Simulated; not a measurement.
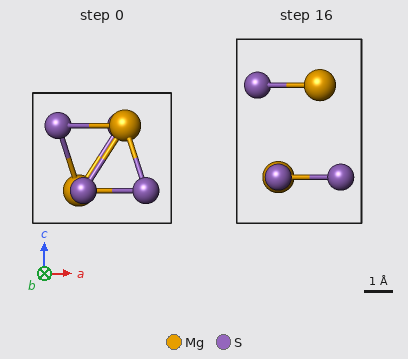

The structure of solid MgS3 (built on the Ni3Sn (D0_19)_194 type) before (left) and after (right) a relaxation, at one scale.

Style: ball-and-stick. Shown: the cell of the calculation, along the b axis.

Case: Ni3Sn (D0_19) type (P6_3/mmc, No. 194).

Level of theory: DFT PBE, scalar-relativistic, plane waves, PAW. Set-up: plane-wave cutoff 420 eV; k-point mesh 6 × 6 × 8; occupations gaussian; smearing width 0.1 eV; no spin polarisation; cell and atoms relaxed; force threshold 0.01 eV/Å; at most 80 steps.

Question: What changed between the two?

Answer: The energy falls by 91.5 meV per atom in 14 accepted moves (16 points after the start). The largest force component goes from 0.18 to 0.0087 eV/Å. The pressure goes from 0.18 to 0.00 GPa. At 2 points the geometry stayed and the basis and grid were re-selected for the new cell (energy shift of 12.3 meV per atom at most each time). The largest moves relative to the cell, 0.15 Å, are those of S atoms. Mg stays in place. The volume changes by +14.7 %, with a = b 5.822 → 5.245 Å (−9.9 %), c 4.740 → 6.702 Å (+41.4 %). Some distances before and after: Mg–S 2.815 → 3.678 Å, S–S 3.190 → 2.617 Å, Mg–S 2.915 → 2.622 Å. Bonds break: Mg–S (2.82 → 3.68 Å). Among the angles between lasting bonds that change: S–Mg–S 66.3° → 59.9°, S–Mg–S 173.7° → 179.9°, Mg–S–Mg 173.7° → 179.9°. The space group stays P6_3/mmc (No. 194).

Timing: the PBE cell relaxation behind this (8 atoms in its input) took 91 s on one thread of Intel Xeon 6975P-C (Granite Rapids), with a peak memory of 0.5 GiB. Launch command: `dft run input.yaml --threads 1 --pin off --max-ram 2560MiB --backend cpu --events-out ev --progress --plain --runs-dir out`. The host was shared, and the program was a development build.
